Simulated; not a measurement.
## SnGe (model cell, started as wurtzite): vibrational entropy S against temperature, fitted and tested on a withheld row

System: SnGe (model cell, started as wurtzite), 2 Ge and 2 Sn in the cell, space group P6_3mc. Cell as run: a = 4.268, b = 4.268, c = 7.027 Å, angles 90.0, 90.0, 120.0°, 4 atoms. From the study “SnGe (model cell, started as wurtzite): phonons and vibrational spectra”.

Method: DFT LDA, scalar-relativistic, plane waves, PAW; PAW set soft_1. Settings shared by all rows: cutoff 420 eV, 12×12×6 k-mesh, 3×3×2 q-mesh, Methfessel-Paxton occupations, smearing width 0.2 eV, PAW set soft 1. The program's warnings: phonon interpolation lacks quadrupole term. Spin-orbit coupling is left out, which can matter for the heavy elements here. The starting cell was built on a prototype and not taken from a measurement, so the phase need not exist. These are harmonic frequencies at zero temperature: anharmonic shifts, linewidths and thermal expansion are left out.

Harmonic thermodynamic functions per atom, from the density of states. Interpolated from a 3×3×2 q mesh.

Results; the value marked ? is withheld:

| temperature (K) | vibrational entropy S (J/mol-atom/K) |
| --- | --- |
| 0 | 0.00 |
| 50 | 6.18 |
| 100 | 15.05 |
| 200 | 28.79 |
| 300 | 38.12 |
| 400 | 45.00 |
| 500 | 50.44 |
| 600 | ? |
| 700 | 58.71 |
| 800 | 62.01 |
| 900 | 64.93 |
| 1000 | 67.54 |

Q: Choose a law, fit it, and give the withheld vibrational entropy S (temperature = 600 K).

**Law.** At high temperature the harmonic entropy is S = 3R [ln(T/θ₀) + 1] + b/T², with kθ₀ the geometric mean of ħω, so S − 3R ln T is a straight line in 1/T² (3R = 24.943 J/(mol K), T in K). Only rows from 300 K up are used. In symbols, S − 3R ln T = c0 + c1 (10⁴/T²), with vibrational entropy S in J/mol-atom/K.

**Fit.** Least squares on 7 rows: the means are 0.0388556 for 10⁴/T² and -104.586 for S − 3R ln T; the sums about the means are Sxx = 0.00819644 and Sxy = 0.0492922. So c1 = Sxy/Sxx = 6.0138 and c0 = -104.586 − c1 × 0.0388556 = -104.82.

| temperature (K) | 10⁴/T² | S − 3R ln T | computed | fit | computed − fit |
| --- | --- | --- | --- | --- | --- |
| 300 | 0.11111 | -104.1517 | 38.12 | 38.120 | 0.000 |
| 400 | 0.0625 | -104.4475 | 45.00 | 45.003 | -0.003 |
| 500 | 0.04 | -104.5735 | 50.44 | 50.434 | 0.006 |
| 700 | 0.020408 | -104.6962 | 58.71 | 58.709 | 0.001 |
| 800 | 0.015625 | -104.7269 | 62.01 | 62.011 | -0.001 |
| 900 | 0.012346 | -104.7449 | 64.93 | 64.929 | 0.001 |
| 1000 | 0.01 | -104.7629 | 67.54 | 67.543 | -0.003 |

The intercept is 3R (1 − ln θ₀), so θ₀ = exp(1 − c0/3R) = 182 K, or 126 cm⁻¹.

**Prediction.** At temperature = 600 K, 10⁴/T² = 0.027778, the fit gives S − 3R ln T = -104.6529, so the law predicts 54.908 J/mol-atom/K. The computed value is 54.91 J/mol-atom/K, within one unit of its last digit of the prediction. The row lies between fitted rows, so this is an interpolation.

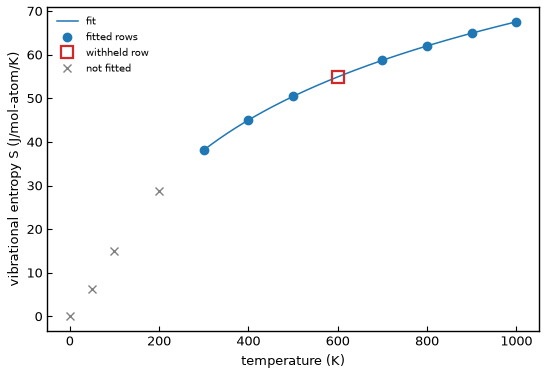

The rows, the fitted law and the withheld row.

Run time: 13 min on 4 threads of AMD EPYC 9R45 (Zen 5), shared host (DFPT phonons, LDA, SnGe, 4 atoms, k-mesh 12×12×6, cutoff 420 eV, q-mesh 3×3×2).

[Hosts, paths, dates, database ids (printed as entryN), source tags and the programs' standing remarks are cut or masked in the printed files.]
